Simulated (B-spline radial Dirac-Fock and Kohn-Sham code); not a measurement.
Atomic Fm, configuration [Rn] 5f10 6d2 7s2, which is not the ground configuration. Computed with a B-spline radial code: independent-particle Coulomb rates on relativistic LDA orbitals, configuration-average energies from Dirac–Fock.

Predict the main features of the following plot. Auger and Coster–Kronig groups that fill an N6 (4f5/2) hole, as sticks. Kinetic energies count from the vacuum level; very weak lines are left out.

The strongest group is N6-O5O6 at 419.6 eV (15 % of the non-radiative width), followed by N6-O3O6 at 279.7 eV (11 %), N6-O6O7 at 559.0 eV (10 %), N6-O4O6 at 405.9 eV (9.9 %). The lines shown span 33.16 eV to 559.0 eV.

The result:

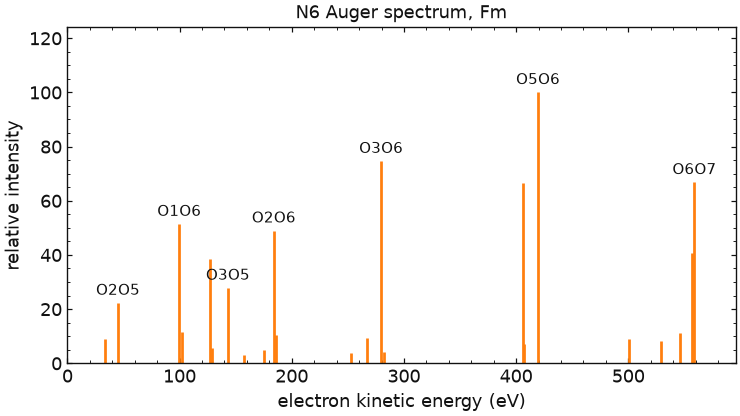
